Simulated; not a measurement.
CH₉NSi: molecular dynamics (part 1 of 5)

- system: CH₉NSi
- method: RKS B3LYP-D4/6-31G*

It belongs to a series of runs on one base structure; here: dynamics from the highest image of the converged band. Figures and captions count atoms from 1; the log counts them from 0 in places.

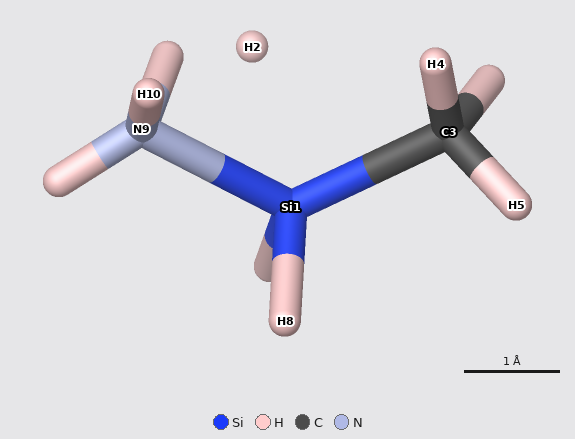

Fig. 1: The input geometry (stick view, seen at a tilt; atoms are numbered from 1 in the order of the input).

### The input
```yaml
crystal:
  periodic: [false, false, false]
  atoms:
    - { symbol: Si, position_ang: [-0.291088, 0.497559, -0.253328] }
    - { symbol: H, position_ang: [0.147297, 0.799082, 1.652025] }
    - { symbol: C, position_ang: [1.424888, -0.265688, -0.420742] }
    - { symbol: H, position_ang: [1.424726, -1.276375, 0.006359] }
    - { symbol: H, position_ang: [1.714943, -0.350508, -1.474399] }
    - { symbol: H, position_ang: [2.168912, 0.316473, 0.128173] }
    - { symbol: H, position_ang: [-0.491318, 1.965165, -0.283935] }
    - { symbol: H, position_ang: [-0.978816, 0.066297, -1.533861] }
    - { symbol: "N", position_ang: [-1.549121, -0.389178, 0.88694] }
    - { symbol: H, position_ang: [-1.508839, -1.410172, 0.877337] }
    - { symbol: H, position_ang: [-2.523641, -0.08978, 0.807646] }
    - { symbol: H, position_ang: [-0.845644, 0.137124, 1.688386] }
basis:
  gaussian: { orbitals: "6-31G*" }
hamiltonian:
  xc: b3lyp
  dispersion: d4
md:
  timestep: 0.5
  n_steps: 200
  ensemble: nve
  temperature: 100.0
  initial_velocities: maxwell_boltzmann
  seed: 11642
```

Launched with:
```bash
dft run input.yaml --threads 1 --pin off --max-ram 2048MiB --backend cpu --events-out ev --progress --plain --runs-dir out
```

### The program's output
```
Engine: dft, aarch64-unknown-linux-gnu
Functional definition: B3LYP
  parameter a0 = 0.2
  parameter ax = 0.72
  parameter ac = 0.81
  exchange = (1 - a0 - ax)*slater_x + ax*b88_x + a0*exact_x
  correlation = (1 - ac)*vwn_rpa_c + ac*lyp_c
809 factors; integrals over basis functions are off by at most 7.1e-4 eV
mean field evaluation 1: about -10542.1319 eV, gradient 5.9e1 eV
mean field evaluation 2: about -10536.4720 eV, gradient 7.5e1 eV
mean field evaluation 4: about -10549.4429 eV, gradient 3.6e0 eV
mean field evaluation 8: about -10549.4783 eV, gradient 6.6e-2 eV
mean field evaluation 16: about -10549.4783 eV, gradient 1.3e-5 eV
mean field -10549.47830917 eV, -387.6861771686 hartree, gradient 1.3e-5 eV, S^2 0.000000; 0 other end points of the search recorded, 0 dependent functions left out
the calculation of the forces begins
reference -10549.47852517 eV, -387.6861851065 hartree; 18, 18 occupied and 49, 49 virtual orbitals, 809 factors
md step     0: t =     0.00 fs  T =   100.0 K  F+E_penalty+E_count = -10549.81367890 eV  E_kin = 0.129260 eV  conserved = -10549.68441890 eV  (24 SCF iters)
these checks for a lower state are left out or cut short: starts, cluster_reference, orbital_swaps, neighbouring_geometries, increment
809 factors; integrals over basis functions are off by at most 7.1e-4 eV
mean field -10549.47543523 eV, -387.6860715535 hartree, gradient 9.3e-6 eV, S^2 0.000000; 0 other end points of the search recorded, 0 dependent functions left out
the calculation of the forces begins
reference -10549.47565135 eV, -387.6860794958 hartree; 18, 18 occupied and 49, 49 virtual orbitals, 809 factors
md step     1: t =     0.50 fs  T =    98.0 K  F+E_penalty+E_count = -10549.81106383 eV  E_kin = 0.126695 eV  conserved = -10549.68436919 eV  (23 SCF iters)
[... from here on the SCF iterations and repeated set-up lines of each step are left out, up to the last step ...]
md step     2: t =     1.00 fs  T =    92.6 K  F+E_penalty+E_count = -10549.80387742 eV  E_kin = 0.119636 eV  conserved = -10549.68424123 eV  (23 SCF iters)
md step     3: t =     1.50 fs  T =    85.1 K  F+E_penalty+E_count = -10549.79411647 eV  E_kin = 0.110039 eV  conserved = -10549.68407780 eV  (22 SCF iters)
md step     4: t =     2.00 fs  T =    77.7 K  F+E_penalty+E_count = -10549.78434623 eV  E_kin = 0.100419 eV  conserved = -10549.68392716 eV  (22 SCF iters)
md step     5: t =     2.50 fs  T =    72.0 K  F+E_penalty+E_count = -10549.77694288 eV  E_kin = 0.093115 eV  conserved = -10549.68382785 eV  (22 SCF iters)
md step     6: t =     3.00 fs  T =    69.4 K  F+E_penalty+E_count = -10549.77347986 eV  E_kin = 0.089681 eV  conserved = -10549.68379931 eV  (22 SCF iters)
md step     7: t =     3.50 fs  T =    70.1 K  F+E_penalty+E_count = -10549.77441641 eV  E_kin = 0.090578 eV  conserved = -10549.68383832 eV  (23 SCF iters)
md step     8: t =     4.00 fs  T =    73.7 K  F+E_penalty+E_count = -10549.77914503 eV  E_kin = 0.095223 eV  conserved = -10549.68392214 eV  (23 SCF iters)
md step     9: t =     4.50 fs  T =    79.2 K  F+E_penalty+E_count = -10549.78635261 eV  E_kin = 0.102337 eV  conserved = -10549.68401546 eV  (25 SCF iters)
md step    10: t =     5.00 fs  T =    85.5 K  F+E_penalty+E_count = -10549.79458522 eV  E_kin = 0.110506 eV  conserved = -10549.68407913 eV  (25 SCF iters)
md step    11: t =     5.50 fs  T =    91.9 K  F+E_penalty+E_count = -10549.80287395 eV  E_kin = 0.118795 eV  conserved = -10549.68407898 eV  (24 SCF iters)
md step    12: t =     6.00 fs  T =    98.5 K  F+E_penalty+E_count = -10549.81127121 eV  E_kin = 0.127275 eV  conserved = -10549.68399636 eV  (24 SCF iters)
md step    13: t =     6.50 fs  T =   106.2 K  F+E_penalty+E_count = -10549.82113984 eV  E_kin = 0.137303 eV  conserved = -10549.68383681 eV  (24 SCF iters)
md step    14: t =     7.00 fs  T =   117.1 K  F+E_penalty+E_count = -10549.83506049 eV  E_kin = 0.151425 eV  conserved = -10549.68363540 eV  (24 SCF iters)
md step    15: t =     7.50 fs  T =   133.7 K  F+E_penalty+E_count = -10549.85628664 eV  E_kin = 0.172830 eV  conserved = -10549.68345664 eV  (24 SCF iters)
md step    16: t =     8.00 fs  T =   158.1 K  F+E_penalty+E_count = -10549.88777955 eV  E_kin = 0.204393 eV  conserved = -10549.68338655 eV  (24 SCF iters)
md step    17: t =     8.50 fs  T =   191.5 K  F+E_penalty+E_count = -10549.93095237 eV  E_kin = 0.247511 eV  conserved = -10549.68344140 eV  (24 SCF iters, 3 dispersion substeps)
md step    18: t =     9.00 fs  T =   232.4 K  F+E_penalty+E_count = -10549.98412347 eV  E_kin = 0.300416 eV  conserved = -10549.68370715 eV  (24 SCF iters, 3 dispersion substeps)
md step    19: t =     9.50 fs  T =   275.8 K  F+E_penalty+E_count = -10550.04055362 eV  E_kin = 0.356494 eV  conserved = -10549.68405940 eV  (24 SCF iters, 3 dispersion substeps)
md step    20: t =    10.00 fs  T =   321.6 K  F+E_penalty+E_count = -10550.10010433 eV  E_kin = 0.415668 eV  conserved = -10549.68443666 eV  (25 SCF iters, 3 dispersion substeps)
md step    21: t =    10.50 fs  T =   371.4 K  F+E_penalty+E_count = -10550.16511593 eV  E_kin = 0.480086 eV  conserved = -10549.68503040 eV  (24 SCF iters, 3 dispersion substeps)
md step    22: t =    11.00 fs  T =   417.7 K  F+E_penalty+E_count = -10550.22531022 eV  E_kin = 0.539942 eV  conserved = -10549.68536815 eV  (24 SCF iters, 3 dispersion substeps)
md step    23: t =    11.50 fs  T =   457.9 K  F+E_penalty+E_count = -10550.27692882 eV  E_kin = 0.591890 eV  conserved = -10549.68503844 eV  (24 SCF iters, 3 dispersion substeps)
md step    24: t =    12.00 fs  T =   498.1 K  F+E_penalty+E_count = -10550.32774456 eV  E_kin = 0.643785 eV  conserved = -10549.68395913 eV  (24 SCF iters, 3 dispersion substeps)
md step    25: t =    12.50 fs  T =   551.4 K  F+E_penalty+E_count = -10550.39565736 eV  E_kin = 0.712701 eV  conserved = -10549.68295645 eV  (24 SCF iters, 3 dispersion substeps)
md step    26: t =    13.00 fs  T =   628.6 K  F+E_penalty+E_count = -10550.49574193 eV  E_kin = 0.812529 eV  conserved = -10549.68321284 eV  (24 SCF iters, 3 dispersion substeps)
md step    27: t =    13.50 fs  T =   726.6 K  F+E_penalty+E_count = -10550.62384298 eV  E_kin = 0.939144 eV  conserved = -10549.68469941 eV  (24 SCF iters, 3 dispersion substeps)
md step    28: t =    14.00 fs  T =   828.7 K  F+E_penalty+E_count = -10550.75733637 eV  E_kin = 1.071200 eV  conserved = -10549.68613647 eV  (24 SCF iters, 3 dispersion substeps)
md step    29: t =    14.50 fs  T =   918.1 K  F+E_penalty+E_count = -10550.87337600 eV  E_kin = 1.186780 eV  conserved = -10549.68659600 eV  (24 SCF iters, 3 dispersion substeps)
md step    30: t =    15.00 fs  T =   988.0 K  F+E_penalty+E_count = -10550.96324345 eV  E_kin = 1.277078 eV  conserved = -10549.68616541 eV  (24 SCF iters, 3 dispersion substeps)
md step    31: t =    15.50 fs  T =  1042.0 K  F+E_penalty+E_count = -10551.03233992 eV  E_kin = 1.346947 eV  conserved = -10549.68539340 eV  (24 SCF iters, 3 dispersion substeps)
md step    32: t =    16.00 fs  T =  1088.7 K  F+E_penalty+E_count = -10551.09205112 eV  E_kin = 1.407306 eV  conserved = -10549.68474544 eV  (24 SCF iters, 3 dispersion substeps)
md step    33: t =    16.50 fs  T =  1135.1 K  F+E_penalty+E_count = -10551.15159632 eV  E_kin = 1.467248 eV  conserved = -10549.68434854 eV  (24 SCF iters, 3 dispersion substeps)
md step    34: t =    17.00 fs  T =  1185.1 K  F+E_penalty+E_count = -10551.21597502 eV  E_kin = 1.531830 eV  conserved = -10549.68414486 eV  (24 SCF iters, 3 dispersion substeps)
md step    35: t =    17.50 fs  T =  1240.9 K  F+E_penalty+E_count = -10551.28818844 eV  E_kin = 1.604019 eV  conserved = -10549.68416978 eV  (24 SCF iters, 3 dispersion substeps)
md step    36: t =    18.00 fs  T =  1303.1 K  F+E_penalty+E_count = -10551.36894647 eV  E_kin = 1.684322 eV  conserved = -10549.68462397 eV  (24 SCF iters, 3 dispersion substeps)
md step    37: t =    18.50 fs  T =  1366.6 K  F+E_penalty+E_count = -10551.45208356 eV  E_kin = 1.766447 eV  conserved = -10549.68563674 eV  (24 SCF iters, 3 dispersion substeps)
md step    38: t =    19.00 fs  T =  1419.9 K  F+E_penalty+E_count = -10551.52221545 eV  E_kin = 1.835379 eV  conserved = -10549.68683625 eV  (23 SCF iters, 3 dispersion substeps)
md step    39: t =    19.50 fs  T =  1450.5 K  F+E_penalty+E_count = -10551.56225339 eV  E_kin = 1.874967 eV  conserved = -10549.68728606 eV  (24 SCF iters, 3 dispersion substeps)
md step    40: t =    20.00 fs  T =  1456.2 K  F+E_penalty+E_count = -10551.56826425 eV  E_kin = 1.882231 eV  conserved = -10549.68603312 eV  (24 SCF iters, 3 dispersion substeps)
md step    41: t =    20.50 fs  T =  1452.8 K  F+E_penalty+E_count = -10551.56161519 eV  E_kin = 1.877913 eV  conserved = -10549.68370240 eV  (24 SCF iters, 3 dispersion substeps)
md step    42: t =    21.00 fs  T =  1465.5 K  F+E_penalty+E_count = -10551.57718433 eV  E_kin = 1.894281 eV  conserved = -10549.68290381 eV  (24 SCF iters, 3 dispersion substeps)
md step    43: t =    21.50 fs  T =  1502.0 K  F+E_penalty+E_count = -10551.62628211 eV  E_kin = 1.941501 eV  conserved = -10549.68478119 eV  (24 SCF iters, 3 dispersion substeps)
md step    44: t =    22.00 fs  T =  1542.8 K  F+E_penalty+E_count = -10551.68134941 eV  E_kin = 1.994268 eV  conserved = -10549.68708134 eV  (24 SCF iters, 3 dispersion substeps)
md step    45: t =    22.50 fs  T =  1562.1 K  F+E_penalty+E_count = -10551.70678776 eV  E_kin = 2.019121 eV  conserved = -10549.68766722 eV  (24 SCF iters, 3 dispersion substeps)
md step    46: t =    23.00 fs  T =  1550.5 K  F+E_penalty+E_count = -10551.69082701 eV  E_kin = 2.004155 eV  conserved = -10549.68667230 eV  (24 SCF iters, 3 dispersion substeps)
md step    47: t =    23.50 fs  T =  1517.3 K  F+E_penalty+E_count = -10551.64638724 eV  E_kin = 1.961198 eV  conserved = -10549.68518946 eV  (24 SCF iters, 3 dispersion substeps)
md step    48: t =    24.00 fs  T =  1478.8 K  F+E_penalty+E_count = -10551.59554336 eV  E_kin = 1.911528 eV  conserved = -10549.68401556 eV  (24 SCF iters, 3 dispersion substeps)
md step    49: t =    24.50 fs  T =  1448.8 K  F+E_penalty+E_count = -10551.55613524 eV  E_kin = 1.872722 eV  conserved = -10549.68341341 eV  (24 SCF iters, 3 dispersion substeps)
md step    50: t =    25.00 fs  T =  1434.1 K  F+E_penalty+E_count = -10551.53704122 eV  E_kin = 1.853692 eV  conserved = -10549.68334920 eV  (22 SCF iters, 3 dispersion substeps)
md step    51: t =    25.50 fs  T =  1435.5 K  F+E_penalty+E_count = -10551.53938006 eV  E_kin = 1.855528 eV  conserved = -10549.68385172 eV  (24 SCF iters, 3 dispersion substeps)
md step    52: t =    26.00 fs  T =  1447.4 K  F+E_penalty+E_count = -10551.55587214 eV  E_kin = 1.870899 eV  conserved = -10549.68497353 eV  (24 SCF iters, 3 dispersion substeps)
md step    53: t =    26.50 fs  T =  1456.8 K  F+E_penalty+E_count = -10551.56944523 eV  E_kin = 1.883043 eV  conserved = -10549.68640246 eV  (24 SCF iters, 3 dispersion substeps)
md step    54: t =    27.00 fs  T =  1448.0 K  F+E_penalty+E_count = -10551.55900240 eV  E_kin = 1.871730 eV  conserved = -10549.68727273 eV  (24 SCF iters, 3 dispersion substeps)
md step    55: t =    27.50 fs  T =  1413.7 K  F+E_penalty+E_count = -10551.51377552 eV  E_kin = 1.827319 eV  conserved = -10549.68645631 eV  (24 SCF iters, 3 dispersion substeps)
md step    56: t =    28.00 fs  T =  1365.6 K  F+E_penalty+E_count = -10551.44906517 eV  E_kin = 1.765110 eV  conserved = -10549.68395478 eV  (24 SCF iters, 3 dispersion substeps)
md step    57: t =    28.50 fs  T =  1331.5 K  F+E_penalty+E_count = -10551.40323767 eV  E_kin = 1.721098 eV  conserved = -10549.68213986 eV  (24 SCF iters, 3 dispersion substeps)
md step    58: t =    29.00 fs  T =  1330.3 K  F+E_penalty+E_count = -10551.40278534 eV  E_kin = 1.719610 eV  conserved = -10549.68317583 eV  (24 SCF iters, 3 dispersion substeps)
md step    59: t =    29.50 fs  T =  1351.7 K  F+E_penalty+E_count = -10551.43285404 eV  E_kin = 1.747255 eV  conserved = -10549.68559921 eV  (24 SCF iters, 3 dispersion substeps)
md step    60: t =    30.00 fs  T =  1369.4 K  F+E_penalty+E_count = -10551.45689739 eV  E_kin = 1.770114 eV  conserved = -10549.68678366 eV  (24 SCF iters, 3 dispersion substeps)
md step    61: t =    30.50 fs  T =  1367.9 K  F+E_penalty+E_count = -10551.45435768 eV  E_kin = 1.768092 eV  conserved = -10549.68626554 eV  (23 SCF iters, 3 dispersion substeps)
md step    62: t =    31.00 fs  T =  1350.2 K  F+E_penalty+E_count = -10551.43029726 eV  E_kin = 1.745264 eV  conserved = -10549.68503288 eV  (24 SCF iters, 3 dispersion substeps)
md step    63: t =    31.50 fs  T =  1329.4 K  F+E_penalty+E_count = -10551.40234535 eV  E_kin = 1.718384 eV  conserved = -10549.68396103 eV  (24 SCF iters, 3 dispersion substeps)
md step    64: t =    32.00 fs  T =  1317.8 K  F+E_penalty+E_count = -10551.38679256 eV  E_kin = 1.703400 eV  conserved = -10549.68339235 eV  (24 SCF iters, 3 dispersion substeps)
md step    65: t =    32.50 fs  T =  1322.2 K  F+E_penalty+E_count = -10551.39234067 eV  E_kin = 1.709014 eV  conserved = -10549.68332696 eV  (23 SCF iters, 3 dispersion substeps)
md step    66: t =    33.00 fs  T =  1343.3 K  F+E_penalty+E_count = -10551.42006574 eV  E_kin = 1.736305 eV  conserved = -10549.68376050 eV  (24 SCF iters, 3 dispersion substeps)
md step    67: t =    33.50 fs  T =  1376.1 K  F+E_penalty+E_count = -10551.46352649 eV  E_kin = 1.778803 eV  conserved = -10549.68472388 eV  (24 SCF iters, 3 dispersion substeps)
md step    68: t =    34.00 fs  T =  1409.6 K  F+E_penalty+E_count = -10551.50802576 eV  E_kin = 1.822010 eV  conserved = -10549.68601532 eV  (24 SCF iters, 3 dispersion substeps)
md step    69: t =    34.50 fs  T =  1429.4 K  F+E_penalty+E_count = -10551.53452287 eV  E_kin = 1.847586 eV  conserved = -10549.68693652 eV  (23 SCF iters, 3 dispersion substeps)
md step    70: t =    35.00 fs  T =  1427.3 K  F+E_penalty+E_count = -10551.53136414 eV  E_kin = 1.844954 eV  conserved = -10549.68641003 eV  (25 SCF iters, 3 dispersion substeps)
md step    71: t =    35.50 fs  T =  1412.2 K  F+E_penalty+E_count = -10551.50962353 eV  E_kin = 1.825447 eV  conserved = -10549.68417672 eV  (24 SCF iters, 3 dispersion substeps)
md step    72: t =    36.00 fs  T =  1409.4 K  F+E_penalty+E_count = -10551.50401682 eV  E_kin = 1.821730 eV  conserved = -10549.68228650 eV  (24 SCF iters, 3 dispersion substeps)
md step    73: t =    36.50 fs  T =  1438.0 K  F+E_penalty+E_count = -10551.54197838 eV  E_kin = 1.858788 eV  conserved = -10549.68319026 eV  (25 SCF iters, 3 dispersion substeps)
md step    74: t =    37.00 fs  T =  1488.7 K  F+E_penalty+E_count = -10551.61020201 eV  E_kin = 1.924324 eV  conserved = -10549.68587842 eV  (24 SCF iters, 3 dispersion substeps)
md step    75: t =    37.50 fs  T =  1532.4 K  F+E_penalty+E_count = -10551.66830837 eV  E_kin = 1.980799 eV  conserved = -10549.68750920 eV  (24 SCF iters, 3 dispersion substeps)
md step    76: t =    38.00 fs  T =  1548.7 K  F+E_penalty+E_count = -10551.68910561 eV  E_kin = 2.001899 eV  conserved = -10549.68720698 eV  (24 SCF iters, 3 dispersion substeps)
md step    77: t =    38.50 fs  T =  1538.1 K  F+E_penalty+E_count = -10551.67403848 eV  E_kin = 1.988168 eV  conserved = -10549.68587084 eV  (24 SCF iters, 3 dispersion substeps)
md step    78: t =    39.00 fs  T =  1514.3 K  F+E_penalty+E_count = -10551.64188243 eV  E_kin = 1.957386 eV  conserved = -10549.68449678 eV  (25 SCF iters, 3 dispersion substeps)
md step    79: t =    39.50 fs  T =  1493.0 K  F+E_penalty+E_count = -10551.61339578 eV  E_kin = 1.929808 eV  conserved = -10549.68358803 eV  (24 SCF iters, 3 dispersion substeps)
md step    80: t =    40.00 fs  T =  1484.8 K  F+E_penalty+E_count = -10551.60254438 eV  E_kin = 1.919255 eV  conserved = -10549.68328902 eV  (24 SCF iters, 3 dispersion substeps)
md step    81: t =    40.50 fs  T =  1493.3 K  F+E_penalty+E_count = -10551.61388169 eV  E_kin = 1.930239 eV  conserved = -10549.68364223 eV  (23 SCF iters, 3 dispersion substeps)
md step    82: t =    41.00 fs  T =  1514.2 K  F+E_penalty+E_count = -10551.64187752 eV  E_kin = 1.957226 eV  conserved = -10549.68465189 eV  (23 SCF iters, 3 dispersion substeps)
md step    83: t =    41.50 fs  T =  1535.5 K  F+E_penalty+E_count = -10551.67088943 eV  E_kin = 1.984802 eV  conserved = -10549.68608720 eV  (24 SCF iters, 3 dispersion substeps)
md step    84: t =    42.00 fs  T =  1541.3 K  F+E_penalty+E_count = -10551.67952244 eV  E_kin = 1.992297 eV  conserved = -10549.68722594 eV  (24 SCF iters, 3 dispersion substeps)
md step    85: t =    42.50 fs  T =  1520.7 K  F+E_penalty+E_count = -10551.65263980 eV  E_kin = 1.965712 eV  conserved = -10549.68692738 eV  (24 SCF iters, 3 dispersion substeps)
md step    86: t =    43.00 fs  T =  1480.1 K  F+E_penalty+E_count = -10551.59790564 eV  E_kin = 1.913162 eV  conserved = -10549.68474387 eV  (24 SCF iters, 3 dispersion substeps)
md step    87: t =    43.50 fs  T =  1444.4 K  F+E_penalty+E_count = -10551.54959284 eV  E_kin = 1.867048 eV  conserved = -10549.68254462 eV  (24 SCF iters, 3 dispersion substeps)
md step    88: t =    44.00 fs  T =  1436.6 K  F+E_penalty+E_count = -10551.53994811 eV  E_kin = 1.856969 eV  conserved = -10549.68297953 eV  (24 SCF iters, 3 dispersion substeps)
md step    89: t =    44.50 fs  T =  1452.4 K  F+E_penalty+E_count = -10551.56278619 eV  E_kin = 1.877367 eV  conserved = -10549.68541958 eV  (24 SCF iters, 3 dispersion substeps)
md step    90: t =    45.00 fs  T =  1465.9 K  F+E_penalty+E_count = -10551.58190409 eV  E_kin = 1.894875 eV  conserved = -10549.68702944 eV  (24 SCF iters, 3 dispersion substeps)
md step    91: t =    45.50 fs  T =  1457.6 K  F+E_penalty+E_count = -10551.57084437 eV  E_kin = 1.884091 eV  conserved = -10549.68675292 eV  (24 SCF iters, 3 dispersion substeps)
md step    92: t =    46.00 fs  T =  1427.6 K  F+E_penalty+E_count = -10551.53075348 eV  E_kin = 1.845320 eV  conserved = -10549.68543351 eV  (24 SCF iters, 3 dispersion substeps)
md step    93: t =    46.50 fs  T =  1389.4 K  F+E_penalty+E_count = -10551.48009557 eV  E_kin = 1.796003 eV  conserved = -10549.68409305 eV  (24 SCF iters, 3 dispersion substeps)
md step    94: t =    47.00 fs  T =  1358.4 K  F+E_penalty+E_count = -10551.43913198 eV  E_kin = 1.755883 eV  conserved = -10549.68324870 eV  (24 SCF iters, 3 dispersion substeps)
md step    95: t =    47.50 fs  T =  1344.5 K  F+E_penalty+E_count = -10551.42096460 eV  E_kin = 1.737932 eV  conserved = -10549.68303307 eV  (23 SCF iters, 3 dispersion substeps)
md step    96: t =    48.00 fs  T =  1350.4 K  F+E_penalty+E_count = -10551.42891629 eV  E_kin = 1.745463 eV  conserved = -10549.68345323 eV  (23 SCF iters, 3 dispersion substeps)
md step    97: t =    48.50 fs  T =  1370.8 K  F+E_penalty+E_count = -10551.45634493 eV  E_kin = 1.771862 eV  conserved = -10549.68448312 eV  (24 SCF iters, 3 dispersion substeps)
md step    98: t =    49.00 fs  T =  1393.6 K  F+E_penalty+E_count = -10551.48721172 eV  E_kin = 1.801313 eV  conserved = -10549.68589922 eV  (24 SCF iters, 3 dispersion substeps)
md step    99: t =    49.50 fs  T =  1402.8 K  F+E_penalty+E_count = -10551.50032398 eV  E_kin = 1.813300 eV  conserved = -10549.68702443 eV  (24 SCF iters, 3 dispersion substeps)
md step   100: t =    50.00 fs  T =  1387.8 K  F+E_penalty+E_count = -10551.48065334 eV  E_kin = 1.793906 eV  conserved = -10549.68674727 eV  (24 SCF iters, 3 dispersion substeps)
md step   101: t =    50.50 fs  T =  1354.6 K  F+E_penalty+E_count = -10551.43553963 eV  E_kin = 1.750971 eV  conserved = -10549.68456817 eV  (24 SCF iters, 3 dispersion substeps)
md step   102: t =    51.00 fs  T =  1328.4 K  F+E_penalty+E_count = -10551.39934006 eV  E_kin = 1.717079 eV  conserved = -10549.68226100 eV  (24 SCF iters, 3 dispersion substeps)
md step   103: t =    51.50 fs  T =  1333.3 K  F+E_penalty+E_count = -10551.40593271 eV  E_kin = 1.723360 eV  conserved = -10549.68257285 eV  (24 SCF iters, 3 dispersion substeps)
```

Cost: the B3LYP-D4/6-31G* dynamics run behind this (12 atoms in its input) took 8.8 min of wall time on one thread of Arm Neoverse V1, with a peak memory of 0.13 GiB. The host was shared, and the program was a development build.
